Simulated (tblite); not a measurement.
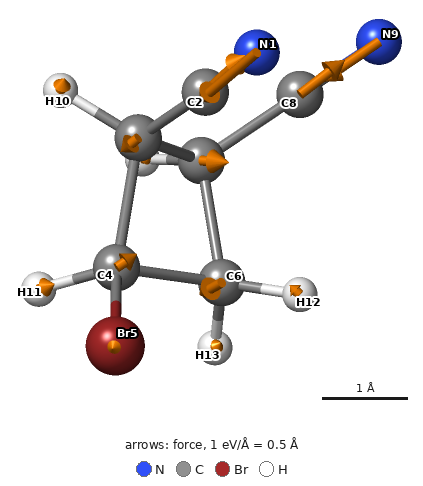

Starting geometry of C$_{6}$H$_{5}$BrN$_{2}$ with the computed forces as orange arrows. The picture is a ball-and-stick view, seen from a free direction.

All numbers below come from GFN2-xTB geometry optimisation, gas phase in tblite. 

Question: Is this structure relaxed? If not, where do the atoms go?

Answer: It isn't relaxed: the largest force vector, on an N atom, is 2.69 eV/Å. The final displacements have little in common with the starting forces (cosine between the two patterns 0.12). The Br atom moves most after the best rigid fit: 0.35 Å. By element the largest moves are Br 0.35 Å, N 0.33 Å, H 0.24 Å, C 0.17 Å. Some distances before and after: Br–C 1.929 → 1.957 Å, C–C 1.565 → 1.544 Å, C–H 1.105 → 1.090 Å, C–N 1.156 → 1.142 Å. Among the angles between lasting bonds that change: C–C–H 111.9° → 115.6°, C–C–C 116.2° → 112.9°, C–C–H 111.9° → 108.8°. After 64 geometry steps the energy has fallen by 3.92 kcal/mol.

Run time: the GFN2-xTB geometry optimisation behind this (14 atoms in its input) took 0.39 s of wall time on one thread of Arm Neoverse V2, with a peak memory of 0.18 GiB. The host was shared with other jobs, which can slow a run.
